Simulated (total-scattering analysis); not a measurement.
# Liquid Ni: a peak for each shell of neighbours

Liquid Ni at 2140 K, in a periodic box of 450 atoms; classical molecular dynamics, EAM Ni-Al-H potential (Angelo, Moody and Baskes, Modell. Simul. Mater. Sci. Eng. 3, 289 (1995)). The density is 7.48 g/cm³. All curves are averages over 8.0 ps. How it was made: 450 atoms placed at random at 7.86 g/cm³, melted at 2330 K for 8 ps, cooled at 100 K/ps.

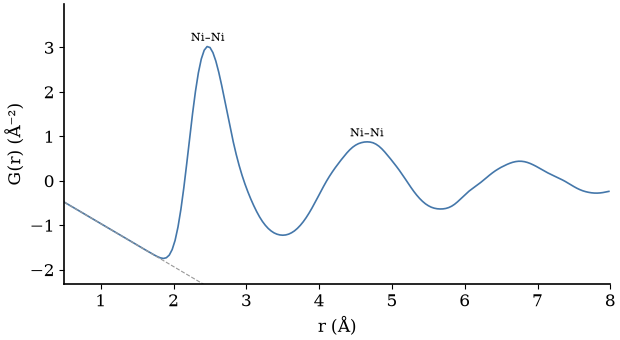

The first peak marks the nearest neighbours, whose g(r) is highest at 2.47 Å; up to the first minimum of g(r), at 3.44 Å, there are 12.7 of them. g(r) is still 0.6 there, so the count depends on where the shell is taken to end. Further peaks are lower, because the order fades with distance. At small r no two atoms meet, and G(r) follows −4πρ₀r (dashed) with ρ₀ = 0.0768 atoms per Å³. Measured curves are checked by that slope. The curve includes the broadening of a measurement up to Q = 22 Å⁻¹ with a Lorch window.

Values given without a source come from calculations.

The run (LAMMPS, dynamics of 12518 steps in all, Ni, 450 atoms) took 8.6 s on 1 thread of Intel Xeon Platinum 8488C (Sapphire Rapids), shared host.
